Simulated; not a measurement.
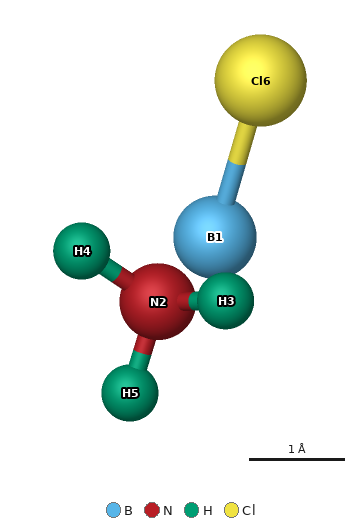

Figure 1. The starting structure (ball-and-stick view, seen at an oblique angle; atoms are numbered from 1 in the order of the input). Bond lengths as drawn: B–Cl 1.85 Å and H–N 1.02 Å.

**Molecular dynamics, with input and output: BNH₃Cl (part 1 of 3)**

BNH₃Cl, computed with RKS PBE0/6-31G*.

It belongs to a series of runs on one base structure; here: dynamics from the highest image of the converged band. Figures and captions count atoms from 1; the log counts them from 0 in places.

The input:
```yaml
crystal:
  periodic: [false, false, false]
  atoms:
    - { symbol: B, position_ang: [-0.240705, -0.875112, -0.045043] }
    - { symbol: "N", position_ang: [0.884, -0.066191, 1.080117] }
    - { symbol: H, position_ang: [1.462611, 0.637145, 0.612931] }
    - { symbol: H, position_ang: [0.374386, 0.408562, 1.829884] }
    - { symbol: H, position_ang: [1.489625, -0.773138, 1.493648] }
    - { symbol: Cl, position_ang: [-1.087018, 0.668735, -0.618937] }
basis:
  gaussian: { orbitals: "6-31G*" }
hamiltonian:
  xc: pbe0
md:
  timestep: 0.5
  n_steps: 200
  ensemble: nve
  temperature: 100.0
  initial_velocities: maxwell_boltzmann
  seed: 4649
```

Run on 1 thread of Intel Xeon @ 2.50GHz (Skylake/Cascade Lake), 32 GiB of memory available, shared host.

Launch command:
```bash
dft run input.yaml --threads 1 --pin off --max-ram 2048MiB --backend cpu --events-out ev --progress --plain --runs-dir out
```

Log:
```
Engine: dft, x86_64-unknown-linux-gnu
Functional definition: PBE0
  parameter a = 0.25
  parameter kappa = 0.804
  parameter beta = 0.06672455060314922
  exchange = (1 - a)*pbe_x(kappa = kappa, mu = beta*pi^2/3) + a*exact_x
  correlation = pbe_c(beta = beta)
618 factors; integrals over basis functions are off by at most 3.1e-4 eV
mean field evaluation 1: about -14726.0294 eV, gradient 3.6e1 eV
mean field evaluation 2: about -14724.8820 eV, gradient 4.3e1 eV
mean field evaluation 4: about -14728.6194 eV, gradient 8.5e-1 eV
mean field evaluation 8: about -14728.6197 eV, gradient 1.1e-2 eV
mean field -14728.61966186 eV, -541.2667891564 hartree, gradient 6.2e-5 eV, S^2 0.000000; 0 other end points of the search recorded, 0 dependent functions left out
the calculation of the forces begins
reference -14728.61967972 eV, -541.2667898127 hartree; 16, 16 occupied and 39, 39 virtual orbitals, 618 factors
md step     0: t =     0.00 fs  T =   100.0 K  F+E_penalty+E_count = -14728.61966186 eV  E_kin = 0.051704 eV  conserved = -14728.56795786 eV  (22 SCF iters)
these checks for a lower state are left out or cut short: starts, cluster_reference, orbital_swaps, neighbouring_geometries, increment
618 factors; integrals over basis functions are off by at most 3.1e-4 eV
mean field evaluation 16: about -14728.6186 eV, gradient 4.2e-4 eV
mean field -14728.61856614 eV, -541.2667488896 hartree, gradient 1.8e-5 eV, S^2 0.000000; 0 other end points of the search recorded, 0 dependent functions left out
the calculation of the forces begins
reference -14728.61858399 eV, -541.2667495452 hartree; 16, 16 occupied and 39, 39 virtual orbitals, 618 factors
md step     1: t =     0.50 fs  T =    97.9 K  F+E_penalty+E_count = -14728.61856614 eV  E_kin = 0.050635 eV  conserved = -14728.56793136 eV  (22 SCF iters)
[... from here on the SCF iterations and repeated set-up lines of each step are left out, up to the last step ...]
md step     2: t =     1.00 fs  T =    92.4 K  F+E_penalty+E_count = -14728.61564236 eV  E_kin = 0.047776 eV  conserved = -14728.56786588 eV  (22 SCF iters)
md step     3: t =     1.50 fs  T =    85.3 K  F+E_penalty+E_count = -14728.61190536 eV  E_kin = 0.044116 eV  conserved = -14728.56778917 eV  (22 SCF iters)
md step     4: t =     2.00 fs  T =    78.9 K  F+E_penalty+E_count = -14728.60854957 eV  E_kin = 0.040818 eV  conserved = -14728.56773206 eV  (21 SCF iters)
md step     5: t =     2.50 fs  T =    74.9 K  F+E_penalty+E_count = -14728.60646718 eV  E_kin = 0.038751 eV  conserved = -14728.56771611 eV  (21 SCF iters)
md step     6: t =     3.00 fs  T =    73.8 K  F+E_penalty+E_count = -14728.60591031 eV  E_kin = 0.038165 eV  conserved = -14728.56774516 eV  (21 SCF iters)
md step     7: t =     3.50 fs  T =    74.7 K  F+E_penalty+E_count = -14728.60642942 eV  E_kin = 0.038625 eV  conserved = -14728.56780454 eV  (21 SCF iters)
md step     8: t =     4.00 fs  T =    75.9 K  F+E_penalty+E_count = -14728.60710105 eV  E_kin = 0.039233 eV  conserved = -14728.56786783 eV  (22 SCF iters)
md step     9: t =     4.50 fs  T =    75.5 K  F+E_penalty+E_count = -14728.60694056 eV  E_kin = 0.039033 eV  conserved = -14728.56790777 eV  (22 SCF iters)
md step    10: t =     5.00 fs  T =    72.4 K  F+E_penalty+E_count = -14728.60532991 eV  E_kin = 0.037423 eV  conserved = -14728.56790650 eV  (22 SCF iters)
md step    11: t =     5.50 fs  T =    66.6 K  F+E_penalty+E_count = -14728.60229537 eV  E_kin = 0.034432 eV  conserved = -14728.56786301 eV  (22 SCF iters)
md step    12: t =     6.00 fs  T =    59.4 K  F+E_penalty+E_count = -14728.59852243 eV  E_kin = 0.030728 eV  conserved = -14728.56779404 eV  (22 SCF iters)
md step    13: t =     6.50 fs  T =    52.9 K  F+E_penalty+E_count = -14728.59508959 eV  E_kin = 0.027361 eV  conserved = -14728.56772898 eV  (23 SCF iters)
md step    14: t =     7.00 fs  T =    49.0 K  F+E_penalty+E_count = -14728.59300996 eV  E_kin = 0.025312 eV  conserved = -14728.56769751 eV  (22 SCF iters)
md step    15: t =     7.50 fs  T =    48.5 K  F+E_penalty+E_count = -14728.59277134 eV  E_kin = 0.025056 eV  conserved = -14728.56771558 eV  (22 SCF iters)
md step    16: t =     8.00 fs  T =    50.9 K  F+E_penalty+E_count = -14728.59409110 eV  E_kin = 0.026314 eV  conserved = -14728.56777679 eV  (22 SCF iters)
md step    17: t =     8.50 fs  T =    54.5 K  F+E_penalty+E_count = -14728.59601614 eV  E_kin = 0.028161 eV  conserved = -14728.56785488 eV  (22 SCF iters)
md step    18: t =     9.00 fs  T =    56.9 K  F+E_penalty+E_count = -14728.59732868 eV  E_kin = 0.029412 eV  conserved = -14728.56791630 eV  (22 SCF iters)
md step    19: t =     9.50 fs  T =    56.3 K  F+E_penalty+E_count = -14728.59706639 eV  E_kin = 0.029131 eV  conserved = -14728.56793556 eV  (22 SCF iters)
md step    20: t =    10.00 fs  T =    52.2 K  F+E_penalty+E_count = -14728.59492041 eV  E_kin = 0.027015 eV  conserved = -14728.56790576 eV  (23 SCF iters)
md step    21: t =    10.50 fs  T =    45.5 K  F+E_penalty+E_count = -14728.59134604 eV  E_kin = 0.023506 eV  conserved = -14728.56784042 eV  (23 SCF iters)
md step    22: t =    11.00 fs  T =    37.9 K  F+E_penalty+E_count = -14728.58735475 eV  E_kin = 0.019588 eV  conserved = -14728.56776703 eV  (22 SCF iters)
md step    23: t =    11.50 fs  T =    31.7 K  F+E_penalty+E_count = -14728.58408719 eV  E_kin = 0.016372 eV  conserved = -14728.56771529 eV  (22 SCF iters)
md step    24: t =    12.00 fs  T =    28.3 K  F+E_penalty+E_count = -14728.58235020 eV  E_kin = 0.014645 eV  conserved = -14728.56770485 eV  (22 SCF iters)
md step    25: t =    12.50 fs  T =    28.2 K  F+E_penalty+E_count = -14728.58230944 eV  E_kin = 0.014572 eV  conserved = -14728.56773753 eV  (22 SCF iters)
md step    26: t =    13.00 fs  T =    30.3 K  F+E_penalty+E_count = -14728.58345914 eV  E_kin = 0.015662 eV  conserved = -14728.56779736 eV  (22 SCF iters)
md step    27: t =    13.50 fs  T =    32.9 K  F+E_penalty+E_count = -14728.58486979 eV  E_kin = 0.017012 eV  conserved = -14728.56785782 eV  (21 SCF iters)
md step    28: t =    14.00 fs  T =    34.3 K  F+E_penalty+E_count = -14728.58560229 eV  E_kin = 0.017710 eV  conserved = -14728.56789265 eV  (22 SCF iters)
md step    29: t =    14.50 fs  T =    33.3 K  F+E_penalty+E_count = -14728.58511891 eV  E_kin = 0.017233 eV  conserved = -14728.56788603 eV  (22 SCF iters)
md step    30: t =    15.00 fs  T =    30.3 K  F+E_penalty+E_count = -14728.58352993 eV  E_kin = 0.015691 eV  conserved = -14728.56783908 eV  (22 SCF iters)
md step    31: t =    15.50 fs  T =    26.7 K  F+E_penalty+E_count = -14728.58157256 eV  E_kin = 0.013802 eV  conserved = -14728.56777070 eV  (22 SCF iters)
md step    32: t =    16.00 fs  T =    24.4 K  F+E_penalty+E_count = -14728.58031283 eV  E_kin = 0.012602 eV  conserved = -14728.56771106 eV  (22 SCF iters)
md step    33: t =    16.50 fs  T =    25.1 K  F+E_penalty+E_count = -14728.58067544 eV  E_kin = 0.012987 eV  conserved = -14728.56768883 eV  (22 SCF iters)
md step    34: t =    17.00 fs  T =    29.6 K  F+E_penalty+E_count = -14728.58300206 eV  E_kin = 0.015285 eV  conserved = -14728.56771690 eV  (22 SCF iters)
md step    35: t =    17.50 fs  T =    36.9 K  F+E_penalty+E_count = -14728.58685432 eV  E_kin = 0.019069 eV  conserved = -14728.56778513 eV  (22 SCF iters)
md step    36: t =    18.00 fs  T =    45.1 K  F+E_penalty+E_count = -14728.59117135 eV  E_kin = 0.023307 eV  conserved = -14728.56786472 eV  (22 SCF iters)
md step    37: t =    18.50 fs  T =    51.8 K  F+E_penalty+E_count = -14728.59471402 eV  E_kin = 0.026792 eV  conserved = -14728.56792214 eV  (22 SCF iters)
md step    38: t =    19.00 fs  T =    55.4 K  F+E_penalty+E_count = -14728.59658450 eV  E_kin = 0.028650 eV  conserved = -14728.56793448 eV  (22 SCF iters)
md step    39: t =    19.50 fs  T =    55.5 K  F+E_penalty+E_count = -14728.59658347 eV  E_kin = 0.028685 eV  conserved = -14728.56789892 eV  (22 SCF iters)
md step    40: t =    20.00 fs  T =    53.0 K  F+E_penalty+E_count = -14728.59525738 eV  E_kin = 0.027425 eV  conserved = -14728.56783278 eV  (22 SCF iters)
md step    41: t =    20.50 fs  T =    50.0 K  F+E_penalty+E_count = -14728.59363151 eV  E_kin = 0.025866 eV  conserved = -14728.56776524 eV  (23 SCF iters)
md step    42: t =    21.00 fs  T =    48.4 K  F+E_penalty+E_count = -14728.59275624 eV  E_kin = 0.025032 eV  conserved = -14728.56772471 eV  (22 SCF iters)
md step    43: t =    21.50 fs  T =    49.4 K  F+E_penalty+E_count = -14728.59326478 eV  E_kin = 0.025538 eV  conserved = -14728.56772673 eV  (22 SCF iters)
md step    44: t =    22.00 fs  T =    52.9 K  F+E_penalty+E_count = -14728.59512930 eV  E_kin = 0.027361 eV  conserved = -14728.56776807 eV  (22 SCF iters)
md step    45: t =    22.50 fs  T =    57.8 K  F+E_penalty+E_count = -14728.59770831 eV  E_kin = 0.029879 eV  conserved = -14728.56782928 eV  (22 SCF iters)
md step    46: t =    23.00 fs  T =    62.2 K  F+E_penalty+E_count = -14728.60004782 eV  E_kin = 0.032164 eV  conserved = -14728.56788368 eV  (22 SCF iters)
md step    47: t =    23.50 fs  T =    64.6 K  F+E_penalty+E_count = -14728.60129813 eV  E_kin = 0.033390 eV  conserved = -14728.56790829 eV  (22 SCF iters)
md step    48: t =    24.00 fs  T =    64.2 K  F+E_penalty+E_count = -14728.60107579 eV  E_kin = 0.033184 eV  conserved = -14728.56789206 eV  (22 SCF iters)
md step    49: t =    24.50 fs  T =    61.5 K  F+E_penalty+E_count = -14728.59963500 eV  E_kin = 0.031795 eV  conserved = -14728.56784045 eV  (22 SCF iters)
md step    50: t =    25.00 fs  T =    58.0 K  F+E_penalty+E_count = -14728.59778077 eV  E_kin = 0.030007 eV  conserved = -14728.56777390 eV  (22 SCF iters)
md step    51: t =    25.50 fs  T =    55.8 K  F+E_penalty+E_count = -14728.59654656 eV  E_kin = 0.028826 eV  conserved = -14728.56772104 eV  (22 SCF iters)
md step    52: t =    26.00 fs  T =    56.2 K  F+E_penalty+E_count = -14728.59675051 eV  E_kin = 0.029044 eV  conserved = -14728.56770631 eV  (22 SCF iters)
md step    53: t =    26.50 fs  T =    59.7 K  F+E_penalty+E_count = -14728.59861706 eV  E_kin = 0.030879 eV  conserved = -14728.56773850 eV  (22 SCF iters)
md step    54: t =    27.00 fs  T =    65.4 K  F+E_penalty+E_count = -14728.60164337 eV  E_kin = 0.033838 eV  conserved = -14728.56780538 eV  (22 SCF iters)
md step    55: t =    27.50 fs  T =    71.4 K  F+E_penalty+E_count = -14728.60478964 eV  E_kin = 0.036911 eV  conserved = -14728.56787885 eV  (22 SCF iters)
md step    56: t =    28.00 fs  T =    75.4 K  F+E_penalty+E_count = -14728.60691412 eV  E_kin = 0.038986 eV  conserved = -14728.56792783 eV  (22 SCF iters)
md step    57: t =    28.50 fs  T =    76.1 K  F+E_penalty+E_count = -14728.60725389 eV  E_kin = 0.039321 eV  conserved = -14728.56793242 eV  (22 SCF iters)
md step    58: t =    29.00 fs  T =    73.2 K  F+E_penalty+E_count = -14728.60573435 eV  E_kin = 0.037842 eV  conserved = -14728.56789226 eV  (22 SCF iters)
md step    59: t =    29.50 fs  T =    68.0 K  F+E_penalty+E_count = -14728.60297706 eV  E_kin = 0.035151 eV  conserved = -14728.56782581 eV  (22 SCF iters)
md step    60: t =    30.00 fs  T =    62.4 K  F+E_penalty+E_count = -14728.60001293 eV  E_kin = 0.032251 eV  conserved = -14728.56776209 eV  (23 SCF iters)
md step    61: t =    30.50 fs  T =    58.2 K  F+E_penalty+E_count = -14728.59783261 eV  E_kin = 0.030105 eV  conserved = -14728.56772761 eV  (23 SCF iters)
md step    62: t =    31.00 fs  T =    56.6 K  F+E_penalty+E_count = -14728.59697434 eV  E_kin = 0.029239 eV  conserved = -14728.56773503 eV  (23 SCF iters)
md step    63: t =    31.50 fs  T =    57.1 K  F+E_penalty+E_count = -14728.59732508 eV  E_kin = 0.029546 eV  conserved = -14728.56777860 eV  (21 SCF iters)
md step    64: t =    32.00 fs  T =    58.7 K  F+E_penalty+E_count = -14728.59820854 eV  E_kin = 0.030371 eV  conserved = -14728.56783758 eV  (22 SCF iters)
md step    65: t =    32.50 fs  T =    59.6 K  F+E_penalty+E_count = -14728.59870595 eV  E_kin = 0.030820 eV  conserved = -14728.56788604 eV  (22 SCF iters)
md step    66: t =    33.00 fs  T =    58.3 K  F+E_penalty+E_count = -14728.59806377 eV  E_kin = 0.030161 eV  conserved = -14728.56790273 eV  (22 SCF iters)
md step    67: t =    33.50 fs  T =    54.4 K  F+E_penalty+E_count = -14728.59602719 eV  E_kin = 0.028148 eV  conserved = -14728.56787895 eV  (22 SCF iters)
md step    68: t =    34.00 fs  T =    48.6 K  F+E_penalty+E_count = -14728.59297505 eV  E_kin = 0.025153 eV  conserved = -14728.56782214 eV  (22 SCF iters)
md step    69: t =    34.50 fs  T =    42.6 K  F+E_penalty+E_count = -14728.58980037 eV  E_kin = 0.022046 eV  conserved = -14728.56775415 eV  (22 SCF iters)
md step    70: t =    35.00 fs  T =    38.4 K  F+E_penalty+E_count = -14728.58756530 eV  E_kin = 0.019861 eV  conserved = -14728.56770382 eV  (22 SCF iters)
md step    71: t =    35.50 fs  T =    37.4 K  F+E_penalty+E_count = -14728.58705144 eV  E_kin = 0.019357 eV  conserved = -14728.56769482 eV  (22 SCF iters)
md step    72: t =    36.00 fs  T =    40.0 K  F+E_penalty+E_count = -14728.58839501 eV  E_kin = 0.020661 eV  conserved = -14728.56773382 eV  (22 SCF iters)
md step    73: t =    36.50 fs  T =    44.8 K  F+E_penalty+E_count = -14728.59098727 eV  E_kin = 0.023181 eV  conserved = -14728.56780582 eV  (22 SCF iters)
md step    74: t =    37.00 fs  T =    50.0 K  F+E_penalty+E_count = -14728.59370883 eV  E_kin = 0.025828 eV  conserved = -14728.56788034 eV  (22 SCF iters)
md step    75: t =    37.50 fs  T =    53.1 K  F+E_penalty+E_count = -14728.59540179 eV  E_kin = 0.027476 eV  conserved = -14728.56792555 eV  (22 SCF iters)
md step    76: t =    38.00 fs  T =    53.1 K  F+E_penalty+E_count = -14728.59536248 eV  E_kin = 0.027440 eV  conserved = -14728.56792294 eV  (22 SCF iters)
md step    77: t =    38.50 fs  T =    49.8 K  F+E_penalty+E_count = -14728.59362838 eV  E_kin = 0.025753 eV  conserved = -14728.56787556 eV  (22 SCF iters)
md step    78: t =    39.00 fs  T =    44.7 K  F+E_penalty+E_count = -14728.59093281 eV  E_kin = 0.023127 eV  conserved = -14728.56780592 eV  (22 SCF iters)
md step    79: t =    39.50 fs  T =    39.9 K  F+E_penalty+E_count = -14728.58835523 eV  E_kin = 0.020609 eV  conserved = -14728.56774576 eV  (21 SCF iters)
md step    80: t =    40.00 fs  T =    37.0 K  F+E_penalty+E_count = -14728.58683025 eV  E_kin = 0.019109 eV  conserved = -14728.56772115 eV  (21 SCF iters)
md step    81: t =    40.50 fs  T =    36.8 K  F+E_penalty+E_count = -14728.58674260 eV  E_kin = 0.019002 eV  conserved = -14728.56774093 eV  (21 SCF iters)
md step    82: t =    41.00 fs  T =    38.7 K  F+E_penalty+E_count = -14728.58778758 eV  E_kin = 0.019994 eV  conserved = -14728.56779374 eV  (21 SCF iters)
md step    83: t =    41.50 fs  T =    41.2 K  F+E_penalty+E_count = -14728.58914429 eV  E_kin = 0.021290 eV  conserved = -14728.56785440 eV  (21 SCF iters)
md step    84: t =    42.00 fs  T =    42.5 K  F+E_penalty+E_count = -14728.58986447 eV  E_kin = 0.021968 eV  conserved = -14728.56789611 eV  (24 SCF iters)
md step    85: t =    42.50 fs  T =    41.4 K  F+E_penalty+E_count = -14728.58929626 eV  E_kin = 0.021396 eV  conserved = -14728.56790028 eV  (22 SCF iters)
md step    86: t =    43.00 fs  T =    37.7 K  F+E_penalty+E_count = -14728.58737563 eV  E_kin = 0.019512 eV  conserved = -14728.56786359 eV  (22 SCF iters)
md step    87: t =    43.50 fs  T =    32.6 K  F+E_penalty+E_count = -14728.58467884 eV  E_kin = 0.016880 eV  conserved = -14728.56779898 eV  (22 SCF iters)
md step    88: t =    44.00 fs  T =    28.0 K  F+E_penalty+E_count = -14728.58221740 eV  E_kin = 0.014486 eV  conserved = -14728.56773162 eV  (21 SCF iters)
md step    89: t =    44.50 fs  T =    25.8 K  F+E_penalty+E_count = -14728.58104190 eV  E_kin = 0.013352 eV  conserved = -14728.56768979 eV  (22 SCF iters)
md step    90: t =    45.00 fs  T =    27.3 K  F+E_penalty+E_count = -14728.58180168 eV  E_kin = 0.014109 eV  conserved = -14728.56769274 eV  (22 SCF iters)
md step    91: t =    45.50 fs  T =    32.3 K  F+E_penalty+E_count = -14728.58444790 eV  E_kin = 0.016707 eV  conserved = -14728.56774095 eV  (22 SCF iters)
md step    92: t =    46.00 fs  T =    39.5 K  F+E_penalty+E_count = -14728.58822904 eV  E_kin = 0.020415 eV  conserved = -14728.56781452 eV  (22 SCF iters)
md step    93: t =    46.50 fs  T =    46.6 K  F+E_penalty+E_count = -14728.59200060 eV  E_kin = 0.024119 eV  conserved = -14728.56788186 eV  (22 SCF iters)
md step    94: t =    47.00 fs  T =    51.8 K  F+E_penalty+E_count = -14728.59471556 eV  E_kin = 0.026802 eV  conserved = -14728.56791387 eV  (22 SCF iters)
md step    95: t =    47.50 fs  T =    54.1 K  F+E_penalty+E_count = -14728.59587109 eV  E_kin = 0.027973 eV  conserved = -14728.56789820 eV  (22 SCF iters)
md step    96: t =    48.00 fs  T =    53.9 K  F+E_penalty+E_count = -14728.59570167 eV  E_kin = 0.027857 eV  conserved = -14728.56784439 eV  (22 SCF iters)
md step    97: t =    48.50 fs  T =    52.7 K  F+E_penalty+E_count = -14728.59503290 eV  E_kin = 0.027254 eV  conserved = -14728.56777931 eV  (22 SCF iters)
md step    98: t =    49.00 fs  T =    52.5 K  F+E_penalty+E_count = -14728.59486769 eV  E_kin = 0.027134 eV  conserved = -14728.56773418 eV  (22 SCF iters)
md step    99: t =    49.50 fs  T =    54.5 K  F+E_penalty+E_count = -14728.59590445 eV  E_kin = 0.028175 eV  conserved = -14728.56772963 eV  (21 SCF iters)
md step   100: t =    50.00 fs  T =    58.9 K  F+E_penalty+E_count = -14728.59821721 eV  E_kin = 0.030451 eV  conserved = -14728.56776653 eV  (21 SCF iters)
md step   101: t =    50.50 fs  T =    64.6 K  F+E_penalty+E_count = -14728.60123959 eV  E_kin = 0.033413 eV  conserved = -14728.56782668 eV  (22 SCF iters)
md step   102: t =    51.00 fs  T =    69.9 K  F+E_penalty+E_count = -14728.60404056 eV  E_kin = 0.036157 eV  conserved = -14728.56788314 eV  (22 SCF iters)
md step   103: t =    51.50 fs  T =    73.2 K  F+E_penalty+E_count = -14728.60574447 eV  E_kin = 0.037833 eV  conserved = -14728.56791170 eV  (22 SCF iters)
md step   104: t =    52.00 fs  T =    73.5 K  F+E_penalty+E_count = -14728.60591015 eV  E_kin = 0.038010 eV  conserved = -14728.56790018 eV  (22 SCF iters)
md step   105: t =    52.50 fs  T =    71.3 K  F+E_penalty+E_count = -14728.60472393 eV  E_kin = 0.036872 eV  conserved = -14728.56785199 eV  (22 SCF iters)
md step   106: t =    53.00 fs  T =    68.0 K  F+E_penalty+E_count = -14728.60294489 eV  E_kin = 0.035160 eV  conserved = -14728.56778511 eV  (24 SCF iters)
```

Time and hardware: the PBE0/6-31G* dynamics run behind this (6 atoms in its input) took 9 min of wall time on one thread of Intel Xeon Platinum 8175M (Skylake/Cascade Lake). The machine was shared, and the program was a development build.
